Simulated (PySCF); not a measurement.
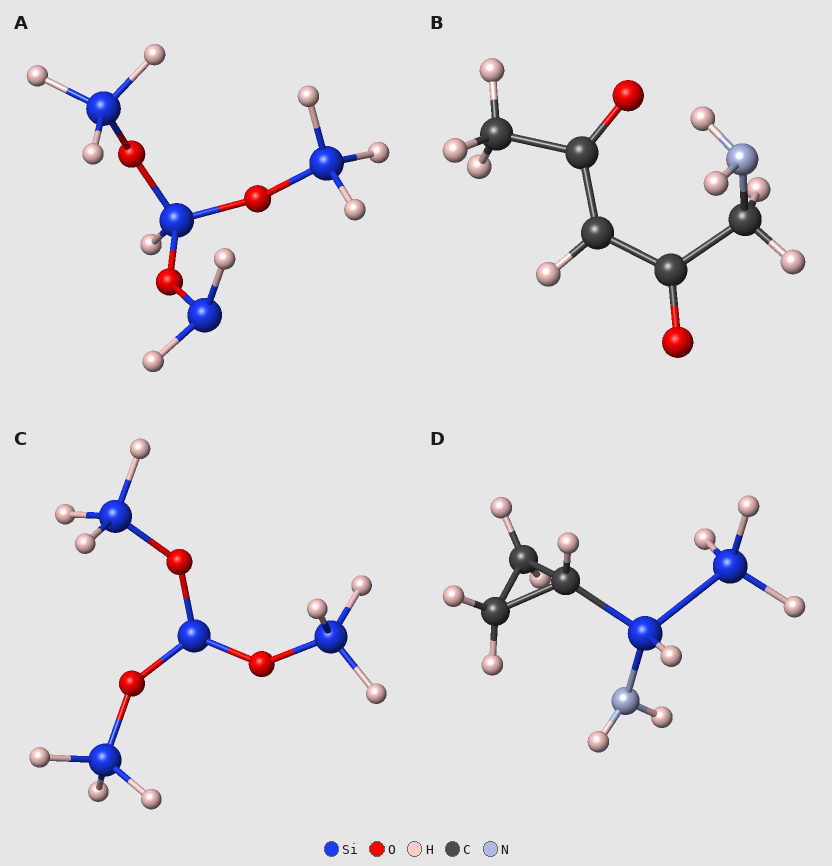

Simulated data, not a measurement (program: PySCF).

**Which panel belongs to which SMILES?**
(1) CC(=O)/C=C(/[O-])CN
(2) [SiH2]O[SiH](O[SiH3])O[SiH3]
(3) N[Si@@H]([SiH3])C1CC1
(4) [SiH3]O[Si](O[SiH3])O[SiH3]

A is (2), B is (1), C is (4), D is (3).

Time and hardware: 4 timed runs behind this (inputs of 16 to 17 atoms) needed 70 s to 10 min of wall time each, on one thread (processor not recorded).
